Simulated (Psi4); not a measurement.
# C2HFN+ (SMILES Fc1[cH+]n1) at PBE/aug-cc-pVDZ

What is the vertical electron affinity of C2HFN+ at PBE/aug-cc-pVDZ? The job is set up through a Python script.

Program for the calculation: Psi4 1.11.

4 further runs of the same task are left out: 4 set aside as unsound or not needed.

## Step 1: Starting point

The species is C2HFN+ (5 atoms), meant as a singlet with charge +1. As SMILES, `Fc1[cH+]n1`. Geometry: relaxed at GFN2-xTB.

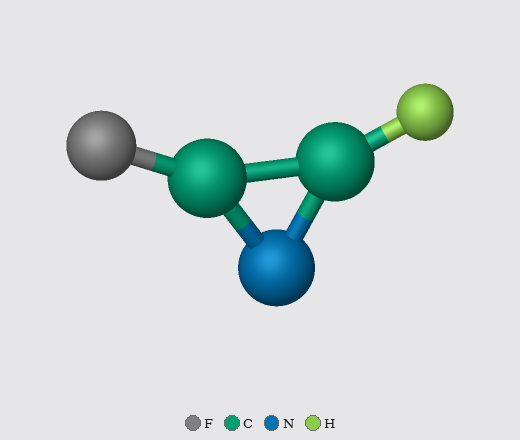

The structure, seen from a chosen angle (fluorine grey, carbon teal, nitrogen blue, hydrogen green).

## Step 2: A single-point energy at PBE/aug-cc-pVDZ

Contents of c2hfn.xyz:

```xyz
5
C2HFN
F      0.149560    -1.546570     1.034770
C     -0.050600    -0.614570     0.246480
C      0.095300     0.673310    -0.210680
N     -0.656780    -0.204000    -0.874210
H      0.462520     1.691830    -0.196360
```

Contents of c2hfn.py:

```python
import psi4

psi4.set_memory(1600000000)
psi4.set_num_threads(1)
psi4.core.set_output_file('output.dat', False)

with open('c2hfn.xyz') as f:
    atoms = ''.join(f.readlines()[2:])
geom = psi4.geometry('1 1\n' + atoms + 'symmetry c1')

psi4.set_options({
    'reference': 'rks',
    'puream': True,
    'e_convergence': 1e-09,
    'd_convergence': 1e-08,
    'scf_type': 'pk',
    'dft_radial_points': 99,
    'dft_spherical_points': 590,
})

result, w = psi4.energy('pbe/aug-cc-pVDZ', molecule=geom, return_wfn=True)
psi4.oeprop(w, 'MULLIKEN_CHARGES', 'LOWDIN_CHARGES', 'DIPOLE')
print('E =', round(result, 9))
for k, v in sorted(psi4.core.scalar_variables().items()):
    print(f'{k:45s} {v:18.10f}')
```

On the command line:

```
python c2hfn.py
```

output.dat:

```text
[...]
  Running in c1 symmetry.
[...]
  Nuclear repulsion =  102.200524174314381
[...]
  Multiplicity = 1
[...]
  Nalpha       = 14
  Nbeta        = 14
[...]
    Number of basis functions: 101
[...]
   @RKS iter   1:  -230.61029872056343    3.28936e-01   5.11923e-03 DIIS/ADIIS
[...]
   @RKS iter  11:  -230.74266628775501   -6.19593e-12   3.57377e-09 DIIS
[...]
    Orbital Energies [Eh]
    ---------------------
    Doubly Occupied:
       1A    -24.657911     2A    -14.376075     3A    -10.378574
       4A    -10.307607     5A     -1.515321     6A     -1.301294
       7A     -0.892230     8A     -0.870954     9A     -0.794188
      10A     -0.778219    11A     -0.741069    12A     -0.675465
      13A     -0.673715    14A     -0.553662
[...]
  @RKS Final Energy:  -230.74266628775501
   => Energetics <=
    Nuclear Repulsion Energy =            102.2005241743143813
    One-Electron Energy =                -508.8947108009335238
    Two-Electron Energy =                 203.8755471254130498
    DFT Exchange-Correlation Energy =     -27.9240267865488789
    Empirical Dispersion Energy =           0.0000000000000000
    VV10 Nonlocal Energy =                  0.0000000000000000
    Total Energy =                       -230.7426662877550143
[...]
 Multipole Moments:
 ------------------------------------------------------------------------------------
     Multipole            Electronic (a.u.)      Nuclear  (a.u.)        Total (a.u.)
 ------------------------------------------------------------------------------------
 L = 1.  Multiply by 2.5417464519 to convert [e a0] to [Debye]
 Dipole X            :          0.1392345            0.2936069            0.4328413
 Dipole Y            :         -1.7972847            3.0410754            1.2437907
 Dipole Z            :          1.1505860           -1.1565381           -0.0059521
 Magnitude           :                                                    1.3169671
[...]
  Mulliken Charges: (a.u.)
   Center  Symbol    Alpha    Beta     Spin     Total
       1     F     4.54568  4.54568  0.00000 -0.09136
       2     C     2.72571  2.72571  0.00000  0.54858
       3     C     2.53790  2.53790  0.00000  0.92420
       4     N     3.56846  3.56846  0.00000 -0.13691
       5     H     0.62225  0.62225  0.00000 -0.24449
   Total alpha = 14.00000, Total beta = 14.00000, Total charge =  1.00000
  Lowdin Charges: (a.u.)
   Center  Symbol    Alpha    Beta     Spin     Total
       1     F     4.31205  4.31205  0.00000  0.37590
[...]
```

Standard output:

```text
E = -230.742666288
CURRENT ENERGY                                   -230.7426662878
CURRENT REFERENCE ENERGY                         -230.7426662878
DD SOLVATION ENERGY                                 0.0000000000
DFT FUNCTIONAL TOTAL ENERGY                      -230.7426662878
DFT TOTAL ENERGY                                 -230.7426662878
DFT VV10 ENERGY                                     0.0000000000
DFT XC ENERGY                                     -27.9240267865
GRID ELECTRONS ALPHA                               14.0000000398
GRID ELECTRONS BETA                                14.0000000398
GRID ELECTRONS TOTAL                               28.0000000796
NUCLEAR REPULSION ENERGY                          102.2005241743
ONE-ELECTRON ENERGY                              -508.8947108009
PCM POLARIZATION ENERGY                             0.0000000000
PE ENERGY                                           0.0000000000
SCF ITERATION ENERGY                             -230.7426662878
SCF ITERATIONS                                     11.0000000000
SCF TOTAL ENERGY                                 -230.7426662878
TWO-ELECTRON ENERGY                               203.8755471254
XC GRID RADIAL POINTS                              99.0000000000
XC GRID SPHERICAL POINTS                          590.0000000000
XC GRID TOTAL POINTS                           284089.0000000000
```

Wall time 11 s (1 thread of Intel Xeon 6975P-C (Granite Rapids), shared host); peak memory 0.69 GiB.

## Step 3: Doublet neutral C2HFN: energy and forces at UPBE/aug-cc-pVDZ

c2hfn.xyz is that of step 2.

Contents of c2hfn.py:

```python
import psi4

psi4.set_memory('1600 MB')
psi4.set_num_threads(1)
psi4.set_output_file('run.log', False)

with open('c2hfn.xyz') as f:
    atoms = ''.join(f.readlines()[2:])
m = psi4.geometry('0 2\n' + atoms + 'symmetry c1\nno_reorient\nno_com')

psi4.set_options({
    'reference': 'uks',
    'puream': True,
    'e_convergence': 1e-09,
    'd_convergence': 1e-08,
    'scf_type': 'pk',
    'dft_radial_points': 99,
    'dft_spherical_points': 590,
    'maxiter': 200,
})

e_tot, wfn = psi4.gradient("pbe/aug-cc-pVDZ", molecule=m, return_wfn=True)
psi4.oeprop(wfn, "MULLIKEN_CHARGES", "LOWDIN_CHARGES", "WIBERG_LOWDIN_INDICES")
print('gradient / Eh bohr^-1')
print(e_tot.np.round(6))
print(f'energy = {wfn.energy():.10f} Eh')
for k, v in sorted(psi4.core.scalar_variables().items()):
    print(f'{k:45s} {v:18.10f}')
```

On the command line:

```
python c2hfn.py
```

run.log:

```text
[...]
  Running in c1 symmetry.
[...]
  Nuclear repulsion =  102.200524174314381
[...]
  Multiplicity = 2
[...]
  Nalpha       = 15
  Nbeta        = 14
[...]
    Number of basis functions: 101
[...]
   @UKS iter   1:  -230.61419899112448    3.25036e-01   8.46942e-03 DIIS/ADIIS
[...]
   @UKS iter  16:  -230.99737256764249   -1.13687e-12   5.59495e-09 DIIS
[...]
   @S^2 Observed:                7.597745421E-01
[...]
    Orbital Energies [Eh]
    ---------------------
    Alpha Occupied:
       1A    -24.400849     2A    -14.021568     3A    -10.073680
       4A     -9.958355     5A     -1.262618     6A     -0.977971
       7A     -0.640424     8A     -0.575275     9A     -0.517169
      10A     -0.506279    11A     -0.463664    12A     -0.385868
      13A     -0.381469    14A     -0.257744    15A     -0.113594
    Alpha Virtual:
      16A     -0.076141    17A     -0.026617    18A     -0.004075
      19A      0.021517    20A      0.030250    21A      0.049833
      22A      0.054590    23A      0.072676    24A      0.077376
      25A      0.098281    26A      0.120398    27A      0.126844
[...]
  @UKS Final Energy:  -230.99737256764249
   => Energetics <=
    Nuclear Repulsion Energy =            102.2005241743143813
    One-Electron Energy =                -517.3361640325344979
    Two-Electron Energy =                 212.4194214319208527
    DFT Exchange-Correlation Energy =     -28.2811541413432508
    Empirical Dispersion Energy =           0.0000000000000000
    VV10 Nonlocal Energy =                  0.0000000000000000
    Total Energy =                       -230.9973725676424863
[...]
 Multipole Moments:
 ------------------------------------------------------------------------------------
     Multipole            Electronic (a.u.)      Nuclear  (a.u.)        Total (a.u.)
 ------------------------------------------------------------------------------------
 L = 1.  Multiply by 2.5417464519 to convert [e a0] to [Debye]
 Dipole X            :          5.2149050           -4.7634326            0.4514724
 Dipole Y            :         25.2273764          -25.1387621            0.0886144
 Dipole Z            :         -5.4418670            6.0696113            0.6277444
 Magnitude           :                                                    0.7782948
[...]
  -Total Gradient:
     Atom            X                  Y                   Z
    ------   -----------------  -----------------  -----------------
       1       -0.004063349875     0.058702732068    -0.036851521123
       2       -0.007314308295    -0.113183660592     0.048384487790
       3       -0.079128142840    -0.045486240873    -0.094338976722
       4        0.089693390666     0.103487678113     0.079741211223
       5        0.000811549563    -0.003518186995     0.003062293499
[...]
  Mulliken Charges: (a.u.)
   Center  Symbol    Alpha    Beta     Spin     Total
       1     F     4.59414  4.60635 -0.01221 -0.20048
       2     C     2.83059  2.92324 -0.09265  0.24617
       3     C     2.98897  2.32975  0.65922  0.68129
       4     N     3.92789  3.41123  0.51666 -0.33912
       5     H     0.65842  0.72944 -0.07102 -0.38786
   Total alpha = 15.00000, Total beta = 14.00000, Total charge =  0.00000
  Lowdin Charges: (a.u.)
   Center  Symbol    Alpha    Beta     Spin     Total
       1     F     4.35552  4.37228 -0.01676  0.27220
[...]
```

The script printed:

```text
gradient / Eh bohr^-1
[[-0.004063  0.058703 -0.036852]
 [-0.007314 -0.113184  0.048384]
 [-0.079128 -0.045486 -0.094339]
 [ 0.089693  0.103488  0.079741]
 [ 0.000812 -0.003518  0.003062]]
energy = -230.9973725676 Eh
CURRENT ENERGY                                   -230.9973725676
CURRENT REFERENCE ENERGY                         -230.9973725676
DD SOLVATION ENERGY                                 0.0000000000
DFT FUNCTIONAL TOTAL ENERGY                      -230.9973725676
DFT TOTAL ENERGY                                 -230.9973725676
DFT VV10 ENERGY                                     0.0000000000
DFT XC ENERGY                                     -28.2811541413
GRID ELECTRONS ALPHA                               15.0000000218
GRID ELECTRONS BETA                                14.0000000505
GRID ELECTRONS TOTAL                               29.0000000723
NUCLEAR REPULSION ENERGY                          102.2005241743
ONE-ELECTRON ENERGY                              -517.3361640325
PCM POLARIZATION ENERGY                             0.0000000000
PE ENERGY                                           0.0000000000
SCF ITERATION ENERGY                             -230.9973725676
SCF ITERATIONS                                     16.0000000000
SCF TOTAL ENERGY                                 -230.9973725676
TWO-ELECTRON ENERGY                               212.4194214319
XC GRID RADIAL POINTS                              99.0000000000
XC GRID SPHERICAL POINTS                          590.0000000000
XC GRID TOTAL POINTS                           284090.0000000000
```

Wall time 26 s (1 thread of Intel Xeon 6975P-C (Granite Rapids), shared host); peak memory 0.69 GiB.

## Step 4: Results

At PBE/aug-cc-pVDZ:

| quantity | value |
| --- | --- |
| singlet C2HFN+: total energy | -230.74267 Eh |
| singlet C2HFN+: HOMO energy | -15.07 eV |
| singlet C2HFN+: LUMO energy | -10.87 eV |
| singlet C2HFN+: HOMO–LUMO gap | 4.19 eV |
| doublet neutral C2HFN: total energy | -230.99737 Eh |
| doublet neutral C2HFN: dipole moment | 1.98 D |
| doublet neutral C2HFN: HOMO energy (highest over α and β) | -3.09 eV |
| doublet neutral C2HFN: LUMO energy (lowest over α and β) | -2.07 eV |
| doublet neutral C2HFN: ⟨S²⟩ | 0.760 |
| doublet neutral C2HFN: largest force on an atom | 8.149 eV/Å |
| vertical electron affinity (to the doublet neutral) | 6.931 eV |

What this shows: At fixed nuclei the extra electron is bound by 6.93 eV (669 kJ/mol).
